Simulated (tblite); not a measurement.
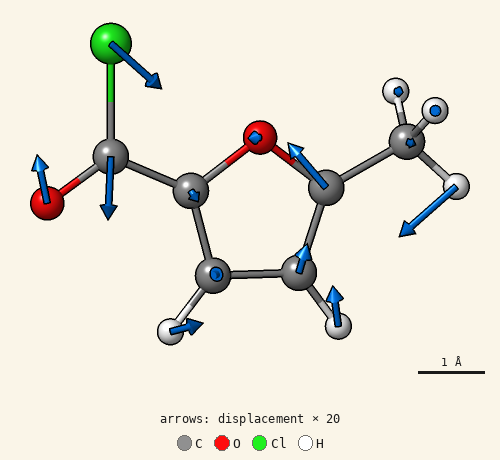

A relaxation of C6H5ClO2. The starting structure is drawn; blue arrows show the displacements, 20 times their true length. The two geometries are superimposed by the best rigid fit.

Style: ball-and-stick. Shown at a tilt.

All numbers below come from tblite 0.8.0, GFN2-xTB geometry optimisation, gas phase. 

What happened in the run?

The atom that moves furthest after the best rigid fit is an H atom (0.060 Å). Largest moves by element: H 0.060 Å, Cl 0.057 Å, C 0.050 Å, O 0.040 Å. Near-neighbour distances that change, for instance: C–O 1.233 → 1.193 Å, C–O 1.370 → 1.336 Å, C–C 1.467 → 1.483 Å, C–H 1.085 → 1.070 Å. Among the angles between lasting bonds that change: C–C–O 122.1° → 127.5°, C–C–C 134.4° → 131.0°, C–C–Cl 115.2° → 112.1°. After 20 geometry steps the energy has fallen by 3.16 kcal/mol.
